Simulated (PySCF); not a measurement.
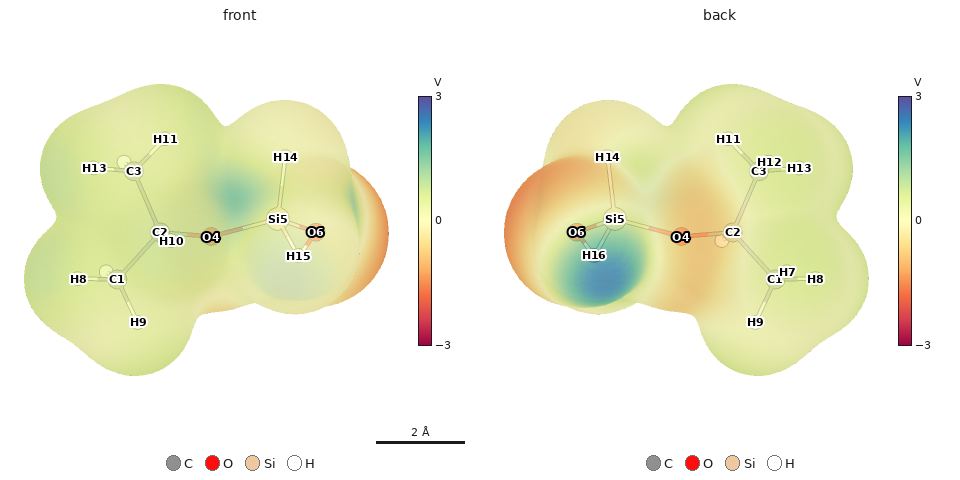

*C3H10O2Si (SMILES CC(C)O[SiH2]O). The electrostatic potential painted on the density surface at 0.002 e/bohr³, seen from the front and from behind; red is negative and blue positive.*

Geometry: GFN2-xTB.

Computed with PBE0/def2-SVPD, SCF density, gas phase (PySCF).

```xyz
16

C    -1.4639   -1.3133   -0.2272
C    -0.6660   -0.1091    0.2659
C    -1.2494    1.1997   -0.2591
O     0.6591   -0.2528   -0.1713
Si    2.0194    0.3160    0.5044
O     3.1987   -0.1518   -0.5005
H    -1.4586   -1.3383   -1.3142
H    -2.4903   -1.2528    0.1238
H    -1.0158   -2.2314    0.1446
H    -0.6818   -0.0910    1.3652
H    -0.6684    2.0387    0.1145
H    -1.2112    1.2074   -1.3455
H    -2.2813    1.3094    0.0626
H     2.0768    1.7742    0.5567
H     2.2088   -0.2797    1.8288
H     3.0162   -0.8163   -1.1601
```

> Describe the electrostatic potential map.

The most negative region (about −1.5 V) lies over O6, the most positive (about +2.4 V) over H16. O6 is a likely acceptor of a hydrogen bond.

> How polar is the molecule by this calculation?

Its dipole moment is 1.97 D.

Timing: the TDDFT PBE0/def2-SVPD run behind this (16 atoms in its input) took 72 s of wall time on one thread of Arm Neoverse N1, with a peak memory of 0.83 GiB. The host was shared with other jobs.
